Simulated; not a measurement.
# Cl-GaAs-Cl chair under H-GaAs-H chair, AB: dipole of the cell against applied field, fitted and tested on a withheld row

System: Cl-GaAs-Cl chair under H-GaAs-H chair, AB, 2 Cl, 2 As, 2 Ga and 2 H in the cell. Cell as run: a = 4.087, b = 4.087, c = 28.781 Å, angles 90.0, 90.0, 120.0°, 8 atoms. From the study “Stack of Cl-GaAs-Cl chair under H-GaAs-H chair, shifted by a third of the diagonal in a perpendicular field”.

Method: plane-wave DFT, PBE-D3(BJ), built-in PAW; response to a field along the normal, atoms held. The program's warnings: xc potential rough in thin density. There is no gap over 0.03 eV, with or without the field. The field series itself is without spin-orbit coupling.

Results; the value marked ? is withheld:

```tsv
applied field (V/Å)	dipole of the cell (e·Å)
-0.05	-0.1700
0	-0.1275
0.05	?
0.1	-0.0422
0.2	0.0433
0.3	0.1290
```

**Question.** Choose a law, fit it, and give the withheld dipole of the cell (applied field = 0.05 V/Å).

**Law.** In a weak field the induced dipole is proportional to the field, so the points should lie on a straight line whose intercept is the permanent dipole. In symbols, p = c0 + c1 F, with dipole of the cell in e·Å.

**Fit.** Least squares on 5 rows: the means are 0.11 for F and -0.03348 for the value; the sums about the means are Sxx = 0.082 and Sxy = 0.070054. So c1 = Sxy/Sxx = 0.854317 and c0 = -0.03348 − c1 × 0.11 = -0.127455.

```tsv
applied field (V/Å)	computed	fit	computed − fit
-0.05	-0.1700	-0.17017	0.00017
0	-0.1275	-0.12746	-0.00004
0.1	-0.0422	-0.04202	-0.00018
0.2	0.0433	0.04341	-0.00011
0.3	0.1290	0.12884	0.00016
```

The slope, 0.854 e Å²/V, is the response of the cell; times 14.40 eV Å it is a polarisability volume α of 12.3 Å³. Over the cell's area of 14.47 Å², 4πα/A = 10.7 Å, which in a slab model is d (1 − 1/ε).

**Prediction.** At applied field = 0.05 V/Å the law predicts -0.08474 e·Å. The computed value is -0.0849 e·Å, 0.00016 below the prediction (0.2 % of it). The row lies between fitted rows, so this is an interpolation. The miss is about equal to the rms residual of the fit, 0.00014.

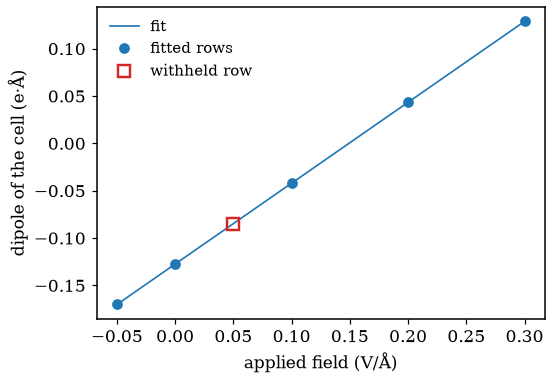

The rows, the fitted law and the withheld row.

Wall times in the study that this comes from, which may hold more runs than are used here (PBE-D3(BJ), GaAsHCl, 8 atoms, k-mesh 12×12×1, cutoff 420 eV), all on 4 threads of Arm Neoverse V2, shared host:

| run | runs | wall time |
| --- | --- | --- |
| SCF, bands and DOS | 2 | 42 to 45 s each |
| SCF and bands | 4 | 23 to 24 s each |

[Logs are printed without paths, hosts, clocks, repeated set-up lines and the standing remarks that a program may print on its own settings, such as how far it seeks lower states.]

[Hosts, paths, dates, database ids (printed as entryN), source tags and the programs' standing remarks are cut or masked in the printed files.]

[Maps of the electrostatic potential energy from the program leave out the sawtooth potential of an applied field or a dipole correction, so their vacuum need not be flat; planar profiles and work functions include it.]
